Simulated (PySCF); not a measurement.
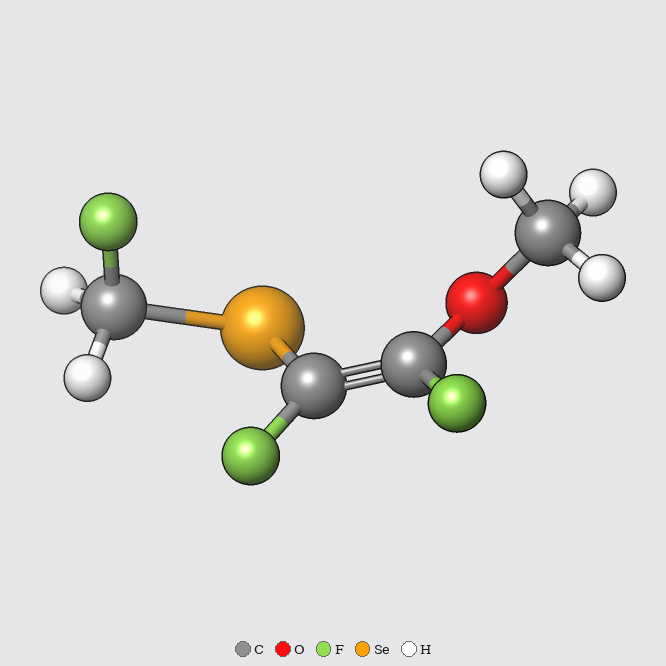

Multiple sticks mark multiple bonds (one Kekulé form).

Computed geometry: GFN2-xTB optimisation. No frequency run is at hand to confirm it as a minimum.

**Give the formula.**

C4H5F3OSe, 14 atoms: 4 carbon, 5 hydrogen, 3 fluorine, 1 oxygen and 1 selenium.

**How many bonds of each kind are drawn?**

5 C–H, 3 C–F, 2 C–O, 2 C–Se, 1 C–C.

More results for the same structure follow; atom numbers are the same in all pictures, views and colours differ.

### Symmetry

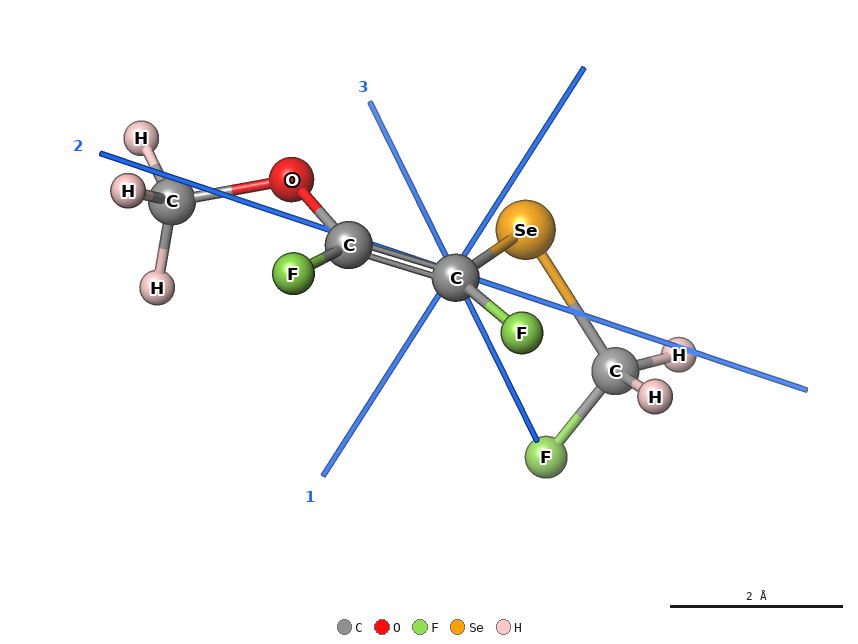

The three principal axes of inertia are drawn and numbered. Atoms fade into the background with distance from the viewer. No frequency run is at hand to confirm it as a minimum. Masses are those of the most abundant isotopes; constants are for the rigid equilibrium geometry.

**Which line is the a axis (least moment of inertia), which b and which c?**

a is line 2, b is line 3, c is line 1; the moments are 291, 720, 812 u Å².

**Classify the rotor and give the rotational constants (cm⁻¹).**

An asymmetric top (C1): A = 0.0579, B = 0.0234, C = 0.0208 cm⁻¹. Ray's parameter κ is −0.86, close to the prolate limit.

### Dipole moment

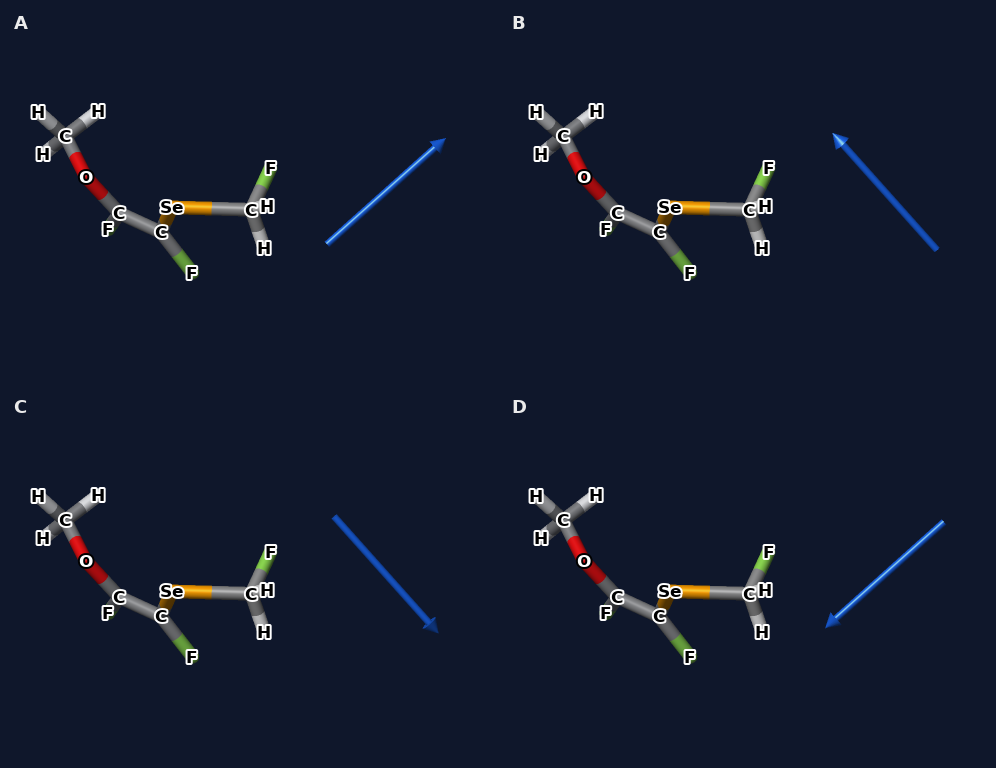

The same molecule four times, each with an arrow. No frequency run is at hand to confirm it as a minimum. Properties computed with PBE0/pcSseg-1, gas phase (PySCF 2.14.0).

**Which arrow points along the dipole moment, from the negative to the positive end?**

B. The dipole moment is 1.59 D.

### Quadrupole coupling

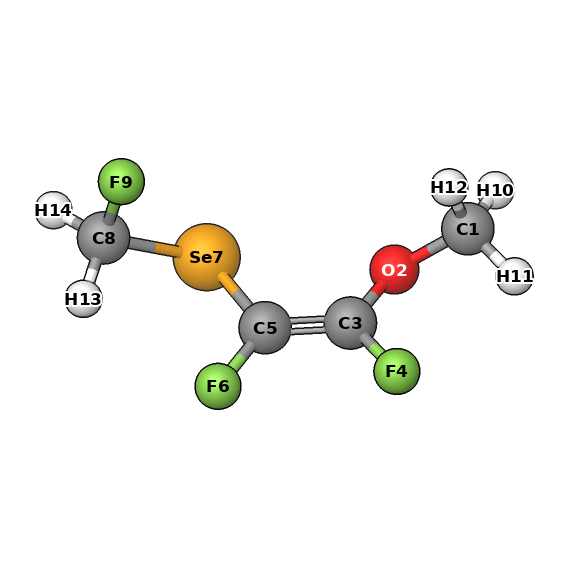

No frequency run is at hand to confirm it as a minimum. Electric field gradients from the ground-state density, PBE0/pcSseg-1 (PySCF 2.14.0), non-relativistic apart from any core potentials.

Give the largest field-gradient component, the quadrupole coupling constant and the asymmetry for 17O at O2 (Q = −25.6 mb).

| atom | V_zz (a.u.) | e²qQ/h (MHz) | η |
| --- | --- | --- | --- |
| O2 | 1.942 | −11.68 | 0.80 |

### NMR shielding

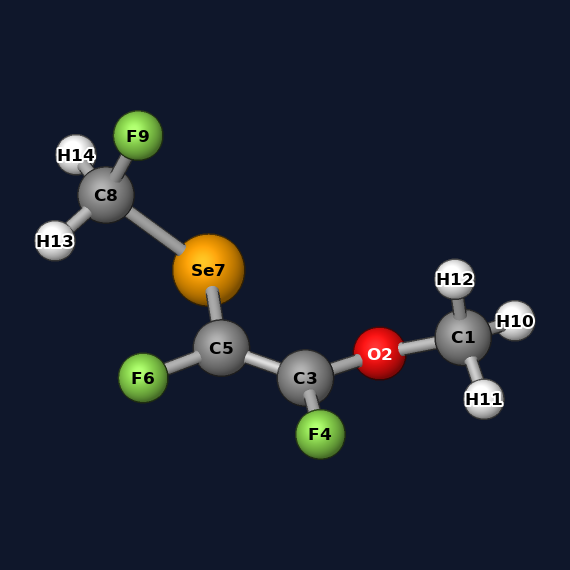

No frequency run is at hand to confirm it as a minimum. Properties computed with GIAO PBE0/pcSseg-1 NMR shielding, non-relativistic, gas phase (PySCF 2.14.0). Principal shieldings σ11 ≤ σ22 ≤ σ33, span Ω = σ33 − σ11, skew κ = 3(σiso − σ22)/Ω.

Give the shielding tensors of the O atoms.

```json
{"atom": "O2", "σ11": "200.9", "σ22": "253.2", "σ33": "300.4", "σiso": "251.5", "Ω": "99.6", "κ": "−0.05"}
```

Shieldings and span in ppm.

The geometry is semi-empirical. Around Se such bond lengths and angles can be off by a tenth of an ångström or more and by several degrees, and values that hang on the shape move with them.

The PBE0/pcSseg-1 NMR shielding run behind this (14 atoms in its input) took 33 s of wall time on one thread (processor not recorded).
